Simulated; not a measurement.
# C2H7BFGa (SMILES B[CH2][Ga]([CH3])[F]): what the fields show

Input

```
crystal:
  periodic: [false, false, false]
  atoms:
    - { symbol: B, position_ang: [-1.7637, 0.6027, -0.0588] }
    - { symbol: C, position_ang: [-0.6495, 0.5632, -1.1414] }
    - { symbol: Ga, position_ang: [-0.38617, 2.43519, -1.93444] }
    - { symbol: C, position_ang: [-0.6896, 3.94337, -1.38153] }
    - { symbol: F, position_ang: [-0.78263, 2.18028, -3.21695] }
    - { symbol: H, position_ang: [-1.5674, 0.9799, 1.0391] }
    - { symbol: H, position_ang: [-2.9101, 0.539, -0.4104] }
    - { symbol: H, position_ang: [-0.59126, -0.41645, -1.68426] }
    - { symbol: H, position_ang: [0.28078, 0.81155, -0.6646] }
    - { symbol: H, position_ang: [-0.53963, 4.95538, -1.67983] }
    - { symbol: H, position_ang: [-1.73895, 3.85539, -0.86135] }
    - { symbol: H, position_ang: [0.03769, 3.66688, -0.56296] }
basis:
  gaussian: { orbitals: def2-SVP }
hamiltonian:
  xc: pbe
relax:
  f_tol: 0.015
  max_steps: 40
output:
  orbitals: {}
```

Run with:

```sh
dft run input.yaml --threads 2 --pin off --max-ram 3072MiB --backend cpu --events-out ev --progress --plain --runs-dir out
```

The fields are those of the relaxed geometry.

Computed with RKS PBE/def2-SVP.

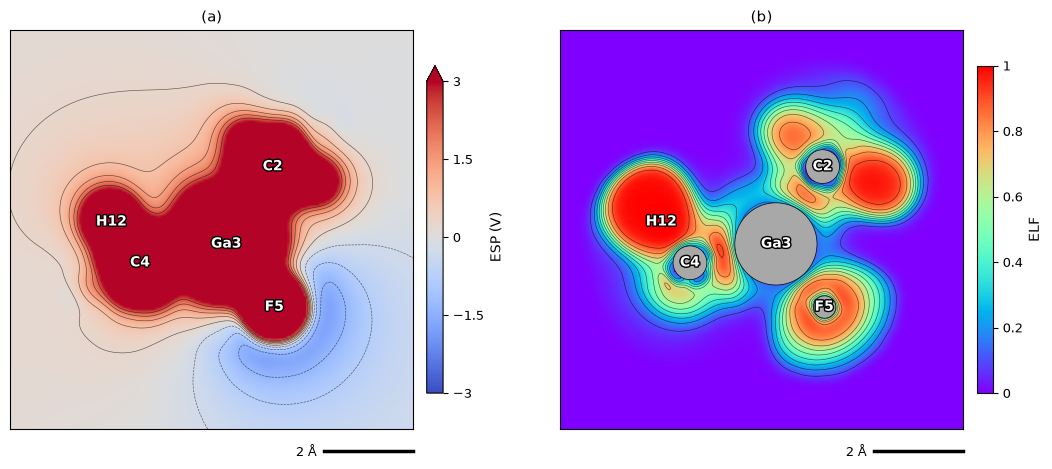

Figure 1. (a) electrostatic potential; (b) ELF on the plane of atoms Ga3, C4 and H12. Grey discs cover the atomic cores in the ELF map.

**Describe what can be read from this map.**

The plane passes through C, Ga, F and H nuclei. Ga–F (1.78 Å): the ELF peaks at about 0.85 in the valence shell of F, 0.5 Å from its nucleus, and is about 0.15 at the midpoint. C–Ga (1.96 Å): the ELF peaks at about 0.90 in the valence shell of C, 0.7 Å from its nucleus, and is about 0.60 at the midpoint. C–H (1.11 Å): the ELF climbs to about 1 towards the hydrogen, as it does in any bond to H; a covalent bond by its length. C–Ga (2.01 Å): the ELF peaks at about 0.85 in the valence shell of C, 0.7 Å from its nucleus, and is about 0.50 at the midpoint. The ELF also peaks beside F5, away from the bonds: lone-pair regions. In this plane, outside the dense part of the molecule, the potential is most negative (−1.7 V) near F5.

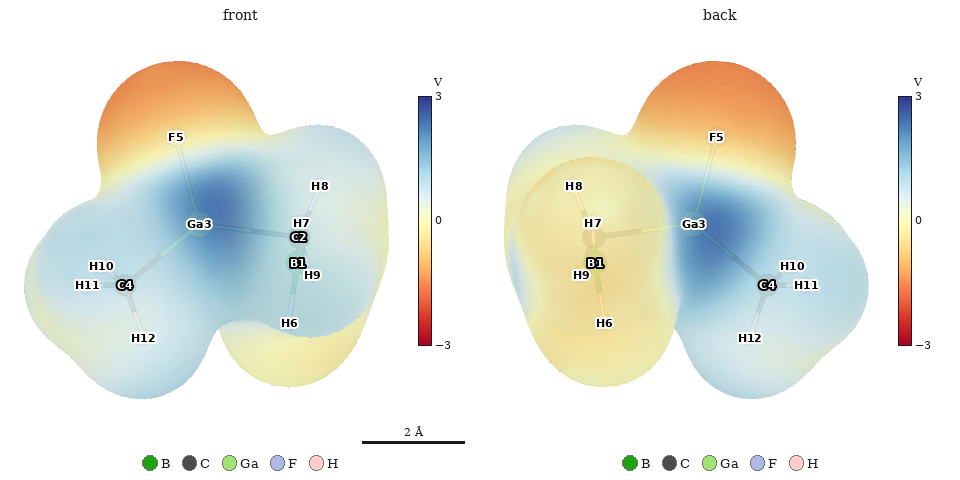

Figure 2. The molecular electrostatic potential painted on the density surface at 0.002 e/bohr³, seen from the front and from behind; the colour scale runs from red (negative) to blue (positive).

**Describe the electrostatic potential map.**

The most negative region (about −1.5 V) lies over F5, the most positive (about +2.4 V) over Ga3.

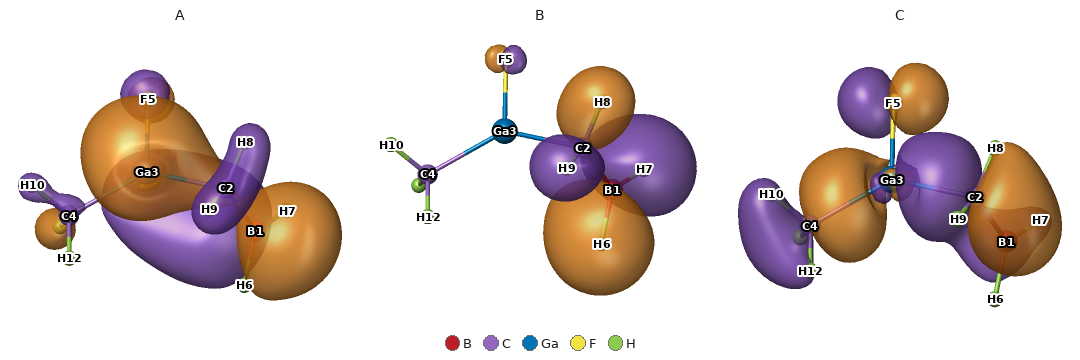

Figure 3. Three frontier orbitals at ±0.08 Å⁻³ᐟ² (orange and purple are the two phases), in no order.

**Which picture is the HOMO−1, the HOMO and the LUMO?**

B is the HOMO−1 (−7.47 eV). Its weight (Hirshfeld) is mainly on B1 (about 35 %), H6 (about 25 %), H7 (about 25 %) and C2 (about 10 %). C is the HOMO (−6.94 eV). It lies mainly on C2 (about 25 %), C4 (about 20 %), F5 (about 15 %), Ga3 (about 15 %) and B1 (about 10 %). A is the LUMO (−2.63 eV). Its weight (Hirshfeld) is mainly on Ga3 (about 35 %), B1 (about 35 %) and C2 (about 10 %).

**What is the HOMO–LUMO gap?**

4.31 eV between the orbital energies.

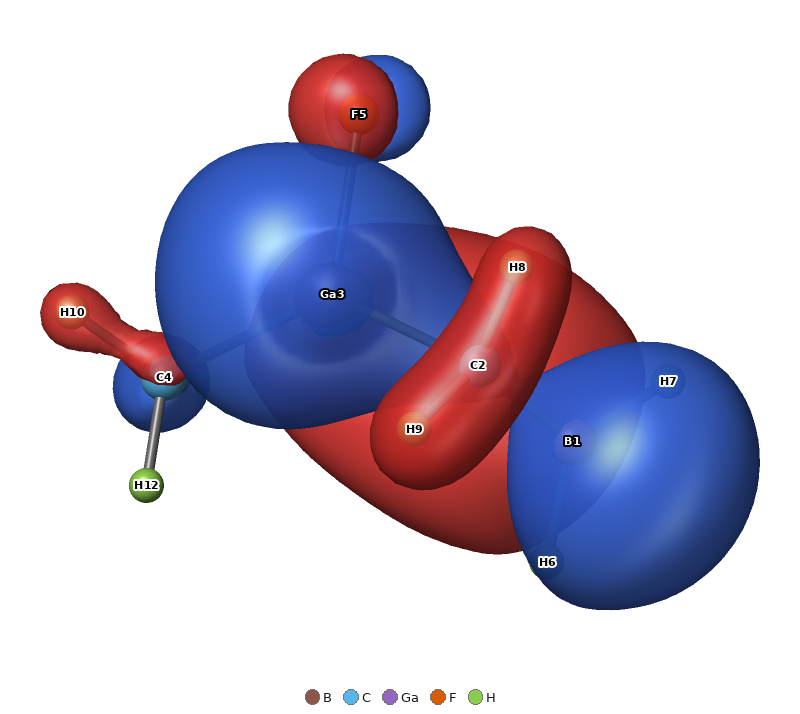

Figure 4. One frontier orbital at ±0.08 Å⁻³ᐟ² (blue and red are the two phases), seen at an oblique angle.

**Which orbital is it: HOMO or LUMO?**

The LUMO, at −2.63 eV. By Hirshfeld shares it lies mainly on Ga3 (about 35 %), B1 (about 35 %) and C2 (about 10 %).

Cost: the PBE/def2-SVP relaxation behind this (12 atoms in its input) took 1.8 min of wall time on 2 threads of Arm Neoverse N1, with a peak memory of 0.18 GiB. The host was shared, and the program was a development build.
